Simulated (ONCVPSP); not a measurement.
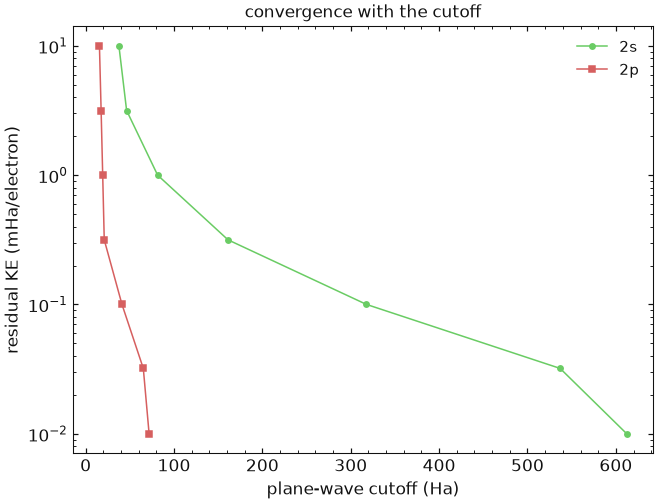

Residual kinetic energy of the pseudo-waves (the first of each channel, and further valence shells) beyond the plane-wave cutoff, as the generator prints it.

| Item | Value |
| --- | --- |
| Element | fluorine |
| Generator | ONCVPSP 4.0.1 |
| Type | optimised norm-conserving Vanderbilt (ONCV) |
| Functional | Wu-Cohen |
| Relativity | scalar-relativistic |
| Frozen core | [He] |
| Valence charge | 7 |
| Reference configuration | 2s2 2p5 |
| Partial waves | 2s: rc 0.65 bohr, ncon 5, nbas 10, qcut 9.5 1/bohr, 3 projectors, debl 3.3 Ha; 2p: rc 1.90 bohr, ncon 5, nbas 9, qcut 6.5 1/bohr, 2 projectors, debl 1.5 Ha |
| Local potential | polynomial inside 0.60 bohr (lpopt 4, dvloc0 0 Ha) |
| Core correction | Teter function, fcfact 5.5, rcfact 1.1 |

Read the cutoffs for an error of 1 mHa per electron.

Answer. 2s: 81 Ha; 2p: 19 Ha.

Which cutoffs does the potential need for its occupied states?

Answer. 81 Ha for 1 mHa and 318 Ha for 0.1 mHa per electron. The first is set by 2s.

Which wave is the hardest at 1 mHa per electron, and which settings govern it?

Answer. 2s, with rc = 0.65 bohr and qcut = 9.5 1/bohr. The optimisation minimises, but can't always remove, the kinetic energy above qcut²/2 = 45.1 Ha, and a larger rc would as a rule soften the wave at some cost in transferability.

The potential isn't sound: its ghost test gives GHOST(-) flagged for s at -549.6 eV; no localised positive-energy state flagged (flags above 300 eV left out).

Time and hardware: the ONCVPSP run behind this needed 3 s of wall time on one thread (processor not recorded).
